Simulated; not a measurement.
**Scatterers in a linear La chain**

Aim: how strongly do single defects scatter electrons in this chain?

Method: DFT RPBE, plane waves, PAW; relaxation of a chain's period, in the first sound run; inputs show where later runs differ.

**1. Set-up**

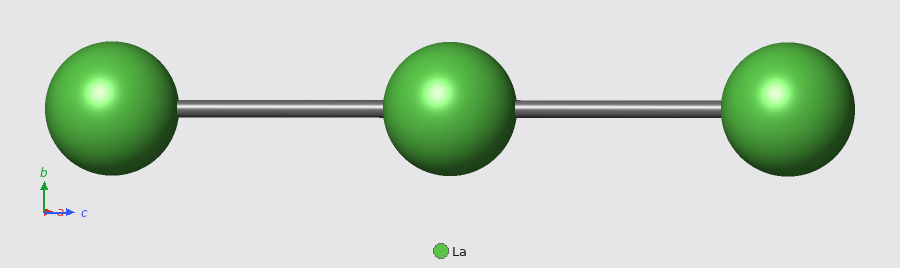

Start, viewed from the side, with the c axis across the page; lanthanum green. 1×1×2 cells are drawn. Some periodic images of atoms are drawn too.

The cell holds 1 atom: 1 La. Its edges and angles: a = 7.500 Å, b = 7.500 Å, c = 3.850 Å, α = 90.0°, β = 90.0°, γ = 90.0°. Vacuum lies along a and b. The structure's axis is c.

**2. The relaxed wire**

Band widths follow the bond lengths, so the chain is relaxed first. The atoms and the third cell vector are free; the box across stays fixed as vacuum. Moments are seeded so that a magnetic state can form if it lies lower. A Fermi-Dirac smearing is set since the result may be a metal. The pressure printed is a third of the stress's trace over the whole box, vacuum included; only the stress along the axis is relaxed.

Input file input.yaml:

```yaml
crystal:
  lattice:
    - [7.5, 0.0, 0.0]
    - [0.0, 7.5, 0.0]
    - [0.0, 0.0, 3.8502]
  atoms:
    - { symbol: La, position: [0.5, 0.5, 0.0], spin: 1.0 }
magnetization:
  spin_polarized: true
kpoints:
  mp_grid: { grid: [1, 1, 21] }
scf:
  occupations: { method: fermi_dirac, width: 0.05 }
hamiltonian:
  xc: rpbe
relax:
  cell: { fix: [a, b, alpha, beta, gamma] }
  max_steps: 60
```

Run with:

```sh
> dft run input.yaml --threads 4 --pin off --max-ram 8192MiB --backend cpu --events-out ev --progress --plain --runs-dir out
```

Numbers of over 12 decimals in the logs are rounded to 6 here.

Output:

```text
Engine: dft, aarch64-unknown-linux-gnu
Pseudopotentials: kind: paw
Pseudopotential: La, paw, valence charge 11, recommended cutoff 420 eV (normal), La.paw
Functional definition: RPBE
  parameter kappa = 0.804
  parameter beta = 0.066725
  exchange = rpbe_x(kappa = kappa, mu = beta*pi^2/3)
  correlation = pbe_c(beta = beta)
Crystal: 1 atoms, lattice volume = 216.574 Å³
Basis set: ecut = 420 eV, 4229 PW (Γ), exchange–correlation on 108×108×54 points (8 copies of the dense FFT grid, shifted against one another)
Bands: 10, of which v1, the nominal top of the filled ones, is band 6 counted from 1 (5 counted from 0)
Symmetry: 16 space group operations
Space group: P4/mmm (ITA 123), of the structure as read, at distance tolerance 6.0e-5 Å
Magnetic group: BNS 123.339 (UNI 999), of the structure as read, at distance tolerance 6.0e-5 Å
k-points: 11 of 21
Non-local potential: La, projectors of the file, l = 0: 3, l = 1: 2, l = 2: 2, l = 3: 3
PAW form: soft (Blöchl's): semilocal exchange-correlation on the pseudo side does not see the compensation charge
PAW frozen core: La, regenerated for the run's functional, and the local potential with it (the file was generated under x = pbe(κ = 0.804, μ = 0.219515), c = pbe(β = 0.066725))
PAW one-centre angular grid: La, 590 points (default); XC on 64 Gauss nodes
Initial density: superposition of atomic densities (neutral atoms: chi_scale 0, normalization atom)
Starting moments: Σ|m| = 1 μB on 1 of 1 site
Initial wavefunctions: pseudopotential atomic-orbital guess
Functional: x = rpbe, c = pbe(β = 0.066725)
SCF iter   1: F=—  HF=-6257.581314 eV  |F-HF|=—  |Δ(HF+E_count)|=         —  Δρ=2.06e-2 (↑2.06e-2 ↓5.17e-3)  dr2=2.92e0  dr2_m=1.80e-1  M=1.707 μB ∫|m|=1.707 μB  β_m=0.30  ethr=3.10e-3  ⟨swp⟩=4.3  Hψ=2553  notcnv=0
Mixer restart at iter 1: flushing history
automatic band count: the SCF goes on with 14 bands, as 10 were too few: the levels above may hold too much charge
preconditioner: auto → LDOS  [metal: Δε(μ)=0.043 eV  Ē_g=0.994 eV  σ=0.050 eV  W_gap=0.21  n_scr=10 (ndim 8)  ℏωp=4.4 eV  f_vac=0.356  D(μ)=9.85/eV (n_scr^D=78)]
spin=Collinear: LDOS preconditioning applied to the charge; magnetization (m = ρ↑ − ρ↓) channel mixes plain (no charge-response kernel on spin).
SCF iter   2: F=—  HF=-6257.441554 eV  |F-HF|=—  |Δ(HF+E_count)|=   1.40e-1  Δρ=1.17e-2 (↑1.17e-2 ↓4.24e-3)  dr2=1.46e0  dr2_m=4.10e-2  M=1.746 μB ∫|m|=1.746 μB  β_m=0.54  ethr=3.10e-3  ⟨swp⟩=1.7  Hψ=546  notcnv=0  defer=1
SCF iter   3: F=—  HF=-6257.364388 eV  |F-HF|=—  |Δ(HF+E_count)|=   7.72e-2  Δρ=3.67e-3 (↑2.51e-3 ↓3.67e-3)  dr2=1.38e-1  dr2_m=7.21e-3  M=1.883 μB ∫|m|=1.883 μB  β_m=0.66  ethr=3.10e-3  ⟨swp⟩=2.6  Hψ=734  notcnv=0  defer=1
SCF iter   4: F=—  HF=-6257.389545 eV  |F-HF|=—  |Δ(HF+E_count)|=         —  Δρ=3.26e-3 (↑3.26e-3 ↓1.87e-3)  dr2=7.60e-3  dr2_m=1.22e-2  M=1.907 μB ∫|m|=1.907 μB  β_m=0.66  ethr=1.25e-3  ⟨swp⟩=2.1  Hψ=539  notcnv=0
Mixer restart at iter 4: flushing history
SCF iter   5: F=—  HF=-6257.397777 eV  |F-HF|=—  |Δ(HF+E_count)|=   8.23e-3  Δρ=7.38e-4 (↑6.69e-4 ↓7.38e-4)  dr2=1.80e-3  dr2_m=7.87e-4  M=1.928 μB ∫|m|=1.928 μB  β_m=0.76  ethr=6.91e-5  ⟨swp⟩=2.8  Hψ=600  notcnv=0
SCF iter   6: F=—  HF=-6257.400430 eV  |F-HF|=—  |Δ(HF+E_count)|=   2.65e-3  Δρ=5.45e-4 (↑5.45e-4 ↓2.51e-4)  dr2=5.10e-4  dr2_m=2.55e-4  M=1.934 μB ∫|m|=1.934 μB  β_m=0.88  ethr=1.64e-5  ⟨swp⟩=2.2  Hψ=454  notcnv=0
SCF iter   7: F=—  HF=-6257.401259 eV  |F-HF|=—  |Δ(HF+E_count)|=   8.29e-4  Δρ=1.92e-4 (↑1.92e-4 ↓6.19e-5)  dr2=1.26e-4  dr2_m=2.13e-5  M=1.943 μB ∫|m|=1.943 μB  β_m=0.94  ethr=4.64e-6  ⟨swp⟩=2.5  Hψ=611  notcnv=0
SCF iter   8: F=—  HF=-6257.401369 eV  |F-HF|=—  |Δ(HF+E_count)|=   1.09e-4  Δρ=3.98e-5 (↑3.98e-5 ↓1.69e-5)  dr2=1.12e-5  dr2_m=4.16e-7  M=1.944 μB ∫|m|=1.944 μB  β_m=0.96  ethr=1.14e-6  ⟨swp⟩=2.2  Hψ=394  notcnv=0
SCF iter   9: F=—  HF=-6257.401381 eV  |F-HF|=—  |Δ(HF+E_count)|=   1.28e-5  Δρ=2.93e-5 (↑2.93e-5 ↓6.46e-6)  dr2=2.21e-6  dr2_m=4.58e-7  M=1.945 μB ∫|m|=1.945 μB  β_m=0.98  ethr=1.02e-7  ⟨swp⟩=2.5  Hψ=485  notcnv=0
SCF iter  10: F=—  HF=-6257.401384 eV  |F-HF|=—  |Δ(HF+E_count)|=   2.73e-6  Δρ=1.08e-5 (↑1.08e-5 ↓3.12e-6)  dr2=2.39e-7  dr2_m=6.86e-8  M=1.946 μB ∫|m|=1.946 μB  β_m=0.99  ethr=2.01e-8  ⟨swp⟩=2.7  Hψ=474  notcnv=0
SCF iter  11: F=—  HF=-6257.401385 eV  |F-HF|=—  |Δ(HF+E_count)|=   5.56e-7  Δρ=3.08e-6 (↑3.08e-6 ↓2.45e-6)  dr2=2.10e-8  dr2_m=1.21e-8  M=1.946 μB ∫|m|=1.946 μB  β_m=0.99  ethr=2.17e-9  ⟨swp⟩=2.1  Hψ=466  notcnv=0
SCF iter  12: F=—  HF=-6257.401385 eV  |F-HF|=—  |Δ(HF+E_count)|=   2.77e-7  Δρ=1.15e-6 (↑1.08e-6 ↓1.15e-6)  dr2=2.81e-9  dr2_m=2.08e-9  M=1.946 μB ∫|m|=1.946 μB  β_m=1.00  ethr=1.91e-10  ⟨swp⟩=3.0  Hψ=557  notcnv=0
SCF iter  13: F=-6257.401385 eV  HF=-6257.401385 eV  |F-HF|=1.73e-9  |Δ(HF+E_count)|=   5.27e-8  Δρ=3.24e-7 (↑3.24e-7 ↓3.08e-7)  dr2=3.63e-10  dr2_m=1.47e-10  M=1.946 μB ∫|m|=1.946 μB  ethr=2.55e-11  ⟨swp⟩=1.9  Hψ=1002  notcnv=0
SCF 1 converged in 13 iterations: F = -6257.401385 eV  dr2 = 3.63e-10
  greatest PAW one-centre occupation: 0.972 electrons in one spin orbital (limit 2), on the La atom at site 0 (counted from 0), in its partial waves of l = 0
relax step   1: F+E_penalty+E_count = -6257.40138507 eV  Δ(F+E_penalty+E_count) = +0.000e0 eV  max|allowed force component| = 0.000e0 eV/Å  Δτ_max = 0.0000 Å  P = -1.044 GPa  Ω = 216.574 Å³  fix = [a, b, alpha, beta, gamma]  reactions: a -0.547, b -0.547 GPa  (13 SCF iters, dr2 threshold 1.00e-7 eV, accepted)
Crystal: 1 atoms, lattice volume = 209.869 Å³
Basis set: ecut = 420 eV, 4109 PW (Γ), exchange–correlation on 108×108×54 points (8 copies of the dense FFT grid, shifted against one another)
Bands: 14, of which v1, the nominal top of the filled ones, is band 6 counted from 1 (5 counted from 0)
Initial density: handed on by an earlier stage of this run
Starting moments: Σ|m| = 1 μB on 1 of 1 site; this step starts from the density that it was given
Initial wavefunctions: those handed on with the density
iter 1 solved again at ethr=5.72e-5 eV; its pass at ethr=3.10e-3 eV (dr2=6.29e-3 eV) is discarded
SCF iter   1: F=—  HF=-6257.480704 eV  |F-HF|=—  |Δ(HF+E_count)|=         —  Δρ=8.53e-4 (↑8.53e-4 ↓3.45e-4)  dr2=6.64e-3  dr2_m=2.78e-4  M=1.960 μB ∫|m|=1.960 μB  β_m=0.30  ethr=5.72e-5  ⟨swp⟩=1.5  Hψ=2409  notcnv=0
preconditioner: auto → LDOS  [metal: Δε(μ)=0.013 eV  Ē_g=1.321 eV  σ=0.050 eV  W_gap=0.06  n_scr=8 (ndim 8)  ℏωp=4.4 eV  f_vac=0.296  D(μ)=3.48/eV (n_scr^D=14)]
[...]
relax step   3: F+E_penalty+E_count = -6257.58591985 eV  Δ(F+E_penalty+E_count) = -1.041e-1 eV  max|allowed force component| = 0.000e0 eV/Å  Δτ_max = 0.0000 Å  P = -0.841 GPa  Ω = 199.311 Å³  energy of the carried Pulay correction = +7.805e-5 eV  fix = [a, b, alpha, beta, gamma]  reactions: a -0.590, b -0.590 GPa  (10 SCF iters, dr2 threshold 1.00e-7 eV, accepted)
[...]
relax step   4: F+E_penalty+E_count = -6257.65091515 eV  Δ(F+E_penalty+E_count) = -6.500e-2 eV  max|allowed force component| = 0.000e0 eV/Å  Δτ_max = 0.0000 Å  P = -0.668 GPa  Ω = 188.753 Å³  energy of the carried Pulay correction = +1.296e-4 eV  fix = [a, b, alpha, beta, gamma]  reactions: a -0.651, b -0.651 GPa  (22 SCF iters, dr2 threshold 1.00e-7 eV, accepted)
[...]
relax step   5: F+E_penalty+E_count = -6257.81154319 eV  Δ(F+E_penalty+E_count) = -1.606e-1 eV  max|allowed force component| = 0.000e0 eV/Å  Δτ_max = 0.0000 Å  P = -0.814 GPa  Ω = 178.195 Å³  energy of the carried Pulay correction = +1.843e-4 eV  fix = [a, b, alpha, beta, gamma]  reactions: a -0.559, b -0.559 GPa  (14 SCF iters, dr2 threshold 1.00e-7 eV, accepted)
[...]
relax step   6: F+E_penalty+E_count = -6257.85280548 eV  Δ(F+E_penalty+E_count) = -4.126e-2 eV  max|allowed force component| = 0.000e0 eV/Å  Δτ_max = 0.0000 Å  P = -0.299 GPa  Ω = 167.637 Å³  energy of the carried Pulay correction = +2.424e-4 eV  fix = [a, b, alpha, beta, gamma]  reactions: a -0.612, b -0.612 GPa  (10 SCF iters, dr2 threshold 1.00e-7 eV, accepted)
[...]
relax step   7: F+E_penalty+E_count = -6257.85401893 eV  Δ(F+E_penalty+E_count) = -1.213e-3 eV  max|allowed force component| = 0.000e0 eV/Å  Δτ_max = 0.0000 Å  P = -0.444 GPa  Ω = 169.732 Å³  energy of the carried Pulay correction = +2.306e-4 eV  fix = [a, b, alpha, beta, gamma]  reactions: a -0.601, b -0.601 GPa  (9 SCF iters, dr2 threshold 1.00e-7 eV, accepted)
[...]
relax step   8: F+E_penalty+E_count = -6257.85427829 eV  Δ(F+E_penalty+E_count) = -2.594e-4 eV  max|allowed force component| = 0.000e0 eV/Å  Δτ_max = 0.0000 Å  P = -0.405 GPa  Ω = 169.136 Å³  energy of the carried Pulay correction = +2.339e-4 eV  fix = [a, b, alpha, beta, gamma]  reactions: a -0.604, b -0.604 GPa  (8 SCF iters, dr2 threshold 4.25e-8 eV, accepted)
Basis set: ecut = 420 eV, 3315 PW (Γ), exchange–correlation on 108×108×48 points (8 copies of the dense FFT grid, shifted against one another)
Initial wavefunctions: pseudopotential atomic-orbital guess (no wavefunctions were taken with the density)
iter 1 solved again at ethr=4.22e-7 eV; its pass at ethr=3.10e-3 eV (dr2=4.65e-5 eV) is discarded
SCF iter   1: F=—  HF=-6257.853874 eV  |F-HF|=—  |Δ(HF+E_count)|=         —  Δρ=2.83e-5 (↑2.83e-5 ↓2.83e-5)  dr2=6.92e-7  dr2_m=8.52e-12  M=0.000 μB ∫|m|=0.000 μB  β_m=0.65  ethr=4.22e-7  ⟨swp⟩=3.4  Hψ=2408  notcnv=0
preconditioner: auto → none  [insulator: Δε(μ)=0.168 eV  Ē_g=1.773 eV  σ=0.050 eV  W_gap=0.59  n_scr=12 (ndim 8)  ℏωp=4.9 eV  f_vac=0.351  D(μ)=2.53/eV (n_scr^D=8)  ε∞_Penn≈8.8]
SCF iter   2: F=—  HF=-6257.853878 eV  |F-HF|=—  |Δ(HF+E_count)|=   4.08e-6  Δρ=1.03e-5 (↑1.03e-5 ↓1.03e-5)  dr2=1.39e-7  dr2_m=5.05e-12  M=0.000 μB ∫|m|=0.000 μB  β_m=0.61  ethr=6.29e-9  ⟨swp⟩=2.2  Hψ=450  notcnv=0
SCF iter   3: F=—  HF=-6257.853879 eV  |F-HF|=—  |Δ(HF+E_count)|=   7.91e-7  Δρ=2.95e-6 (↑2.95e-6 ↓2.92e-6)  dr2=7.60e-8  dr2_m=2.62e-12  M=0.000 μB ∫|m|=0.000 μB  β_m=0.51  ethr=1.27e-9  ⟨swp⟩=2.2  Hψ=446  notcnv=0
SCF iter   4: F=—  HF=-6257.853879 eV  |F-HF|=—  |Δ(HF+E_count)|=  9.73e-11  Δρ=9.95e-7 (↑9.81e-7 ↓9.95e-7)  dr2=3.81e-9  dr2_m=1.99e-12  M=0.000 μB ∫|m|=0.000 μB  β_m=0.56  ethr=6.91e-10  ⟨swp⟩=3.0  Hψ=458  notcnv=0
SCF iter   5: F=—  HF=-6257.853879 eV  |F-HF|=—  |Δ(HF+E_count)|=   1.24e-8  Δρ=1.98e-7 (↑1.93e-7 ↓1.98e-7)  dr2=1.36e-10  dr2_m=1.05e-12  M=0.000 μB ∫|m|=0.000 μB  β_m=0.73  ethr=3.47e-11  ⟨swp⟩=2.5  Hψ=453  notcnv=0
SCF iter   6: F=—  HF=-6257.853879 eV  |F-HF|=—  |Δ(HF+E_count)|=  3.55e-11  Δρ=2.41e-8 (↑2.08e-8 ↓2.41e-8)  dr2=1.46e-12  dr2_m=3.96e-13  M=0.000 μB ∫|m|=0.000 μB  β_m=0.87  ethr=1.23e-12  ⟨swp⟩=2.5  Hψ=446  notcnv=0
SCF iter   7: F=-6257.853879 eV  HF=-6257.853879 eV  |F-HF|=1.82e-12  |Δ(HF+E_count)|=  1.36e-11  Δρ=9.34e-9 (↑8.62e-9 ↓9.34e-9)  dr2=3.94e-14  dr2_m=1.20e-13  M=0.000 μB ∫|m|=0.000 μB  ethr=1.00e-12  ⟨swp⟩=4.0  Hψ=1006  notcnv=0
the starting moments were not kept: the SCF closed with an absolute magnetisation of 2.5e-6 μB, where they sum to 1 μB in size (1 site). That is at most 0.1 of that sum. Measured as dr2_m measures the in/out step, that magnetisation stands 4.7e-13 eV from none, at or under the dr2_threshold of 1.0e-11 eV: it is no larger than a step whose dr2_m would equal this threshold.
SCF 9 converged in 7 iterations: F = -6257.853879 eV  dr2 = 3.94e-14
relax step   9: F+E_penalty+E_count = -6257.85387918 eV  Δ(F+E_penalty+E_count) = +3.991e-4 eV  max|allowed force component| = 0.000e0 eV/Å  Δτ_max = 0.0000 Å  P = -0.404 GPa  Ω = 169.136 Å³  fix = [a, b, alpha, beta, gamma]  reactions: a -0.603, b -0.603 GPa  stress off target by 5.00e-3 GPa on what of the cell is left free  SCF on the basis re-selected at this cell (its energy is not comparable with the rows above)  (7 SCF iters)
basis re-selected at this cell: Δ(F+E_penalty+E_count) = +3.991e-4 eV, ΔP = +0.001 GPa vs the last step (what re-selecting the basis moved, of the pressure what is left beyond the Pulay correction that the steps carried, after the strain that the cell walked since its last selection, with what the two solves' SCF thresholds leave and, on support functions, any second-order correction that the steps lacked; it is no measure of the basis error at this ecutwfc). The dense FFT grid was sized anew with the basis: this SCF ran on 54×54×24 points, the steps before it on 54×54×27, so part of this shift can come from that change (see relax.cell in the input reference). [rest of the remark cut]
SCF converged after 7 iterations
Magnetization: 0.0000 μB (5.5000 up, 5.5000 down)
Absolute magnetization: 0.0000 μB (∫|ρ↑−ρ↓|, with the PAW one-centre terms)
Spin contamination: 0.0000 ħ² per cell (⟨S²⟩ above its minimum at these occupations)
Per-site moments (μB) at R_I (Å): [(9.816306612092476e-7, 1.240330)]
Free energy (F): -6257.853879 eV
Harris-Foulkes:  -6257.853879 eV  (|F-HF|=1.82e-12)
Internal energy: -6257.833883 eV  (E = F + TS)
E sigma→0 (E₀):  -6257.843881 eV
Entropy (-TS):   -0.019996 eV (-19.996 meV/atom)
Fermi energy:    0.256156 eV
--- Per-component energies (eV) ---
  E_band       = -168.099714
  E_kinetic    = 193.452136
  E_local      = -1121.793548  (includes V_loc(G=0)·N_el)
  E_nonlocal   = 94.335424
  E_hartree    = 436.605992
  E_xc         = -138.047719
  E_vxc        = -145.275102  (∫ρ·V_xc dr)
  E_paw        = -5425.381024  (= ΣΔE_a)
  E_vpaw       = -62.030605  (= ΣTr[D̂ρ^β])
  E_aug_tail   = -0.000000  (compensation charges beyond the density's cutoff)
  E_ewald      = -296.948976
  E_core_change = -0.056169  (= ΣΔE_core)
  E_smearing   = -0.019996  (= −TS)
  E_closure    = -0.000000  (closes the sum)
  Σ components = -6257.853879   (vs F -6257.853879, Δ=0.00e0)
--- Forces (eV/Å), atoms counted from 1 ---
  atom   1  La     0.00000000     0.00000000     0.00000000
  max |Σ_I F_I| component: 2.84e-29 eV/Å
--- Stress (GPa, compression-positive) ---
       -0.603364       0.000000       0.000000
        0.000000      -0.603364       0.000000
        0.000000       0.000000      -0.004996
  P = ⅓ Tr σ = -0.4039 GPa (-4.039 kbar)
--- Relaxed structure (8 steps of the walk, 8 accepted, 1 SCFs on fresh bases) ---
  F+E_penalty+E_count = -6257.85387918 eV   max|allowed force component| = 0.000e0 eV/Å   (the final SCF, on the basis selected at the relaxed cell)
  cell:  # Å, volume = 169.1359 Å³
    - [7.5, 0.0, 0.0]
    - [0.0, 7.5, 0.0]
    - [0.0, 0.0, 3.006861]
  atoms:
    - { symbol: La, position: [0.5, 0.5, 0.0] }
```

Run time: 18 s. Hardware: 4 threads of Arm Neoverse V2, shared host; peak memory 0.48 GiB; 64 s of CPU time.

The steps of the relaxation:

```tsv
step	energy less that of the first step (eV)	largest force component (eV/Å)	pressure (GPa)	volume (Å³)
1	0.0000	0.0000	-1.04	216.57
2	-0.0805	0.0000	-0.98	209.87
3	-0.1845	0.0000	-0.84	199.31
4	-0.2495	0.0000	-0.67	188.75
5	-0.4102	0.0000	-0.81	178.20
6	-0.4514	0.0000	-0.30	167.64
7	-0.4526	0.0000	-0.44	169.73
8	-0.4529	0.0000	-0.41	169.14
9*	-0.4525	0.0000	-0.40	169.14
```

Relaxation steps marked * repeat the geometry before them on a plane-wave basis chosen anew for their cell, so energy and pressure can jump there.

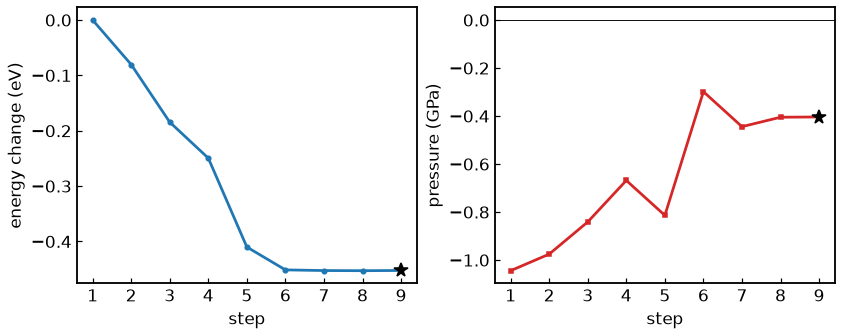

Energy and pressure along the relaxation. Stars mark steps on a basis chosen anew.

```tsv
cell as run	before	after	change
c (Å)	3.850	3.007	-21.9 %
```

The relaxed structure:

```cif
data_structure
_symmetry_space_group_name_H-M 'P 1'
_symmetry_Int_Tables_number 1
_cell_length_a 7.5000
_cell_length_b 7.5000
_cell_length_c 3.0069
_cell_angle_alpha 90.000
_cell_angle_beta 90.000
_cell_angle_gamma 90.000
_cell_volume 169.14
loop_
_atom_site_label
_atom_site_type_symbol
_atom_site_fract_x
_atom_site_fract_y
_atom_site_fract_z
_atom_site_occupancy
La1 La 0.50000 0.50000 0.00000 1
```

This step gave:

* energy at zero smearing: -6257.8439 eV
* cell length along the wire: 3.007 Å

The cell's length comes to 3.007 Å with no moment. That is -22 % against the start, more than a small adjustment.

The cell shrank by 21.9 % in its periodic edges.

(Continued in part 2 of 4.)

[Logs are printed without paths, hosts, clocks, repeated set-up lines and the standing remarks that a program may print on its own settings, such as how far it seeks lower states.]

[Hosts, paths, dates, database ids (printed as entryN), source tags and the programs' standing remarks are cut or masked in the printed files.]
